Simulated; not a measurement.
| atom | x (Å) | y (Å) | z (Å) |
| --- | --- | --- | --- |
| C | -1.4714 | -1.7730 | -0.8357 |
| B | -2.2457 | -0.4684 | -1.0994 |
| F | -2.8509 | 0.5695 | -1.3324 |
| F | -0.7536 | -2.0652 | -1.9386 |
| H | -0.8314 | -1.6209 | 0.0601 |
| H | -2.2067 | -2.5674 | -0.5841 |

Geometry: PBE0-D3(BJ)/def2-SVP.

Theory: unnamed code, isolated molecule in a Gaussian basis; Kohn-Sham density functional theory, functional PBE0.

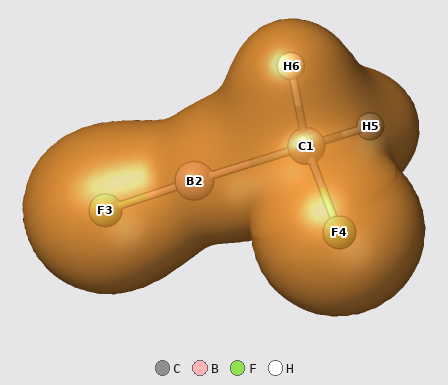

CH2BF2 (SMILES F[B+]CF) (charge +1). Isosurface of the total electron density at 0.2 e/Å³ (orange), seen at an oblique angle.

> What does this surface tell about the bonding?

At this value the surface is in one piece. It bridges the shortest B–F (1.22 Å), C–F (1.35 Å), C–B (1.54 Å) and C–H (1.11 Å) contacts, where the density stays above the isovalue. On the grid the lowest density along these lines, outside the cores, is 2.3 e/Å³ (B–F, 1.22 Å), 1.8 e/Å³ (C–F, 1.35 Å), 1.5 e/Å³ (C–B, 1.54 Å) and 1.8 e/Å³ (C–H, 1.11 Å).

Cost: the run behind this (6 atoms in its input) needed 15 s on one thread of AMD EPYC (Zen 3). Command: `dft run input.yaml --threads 1 --pin off --max-ram 2610MiB --events-out events.jsonl --progress --plain --runs-dir runs`. The host was shared, so the time is rough. The program was a development build.
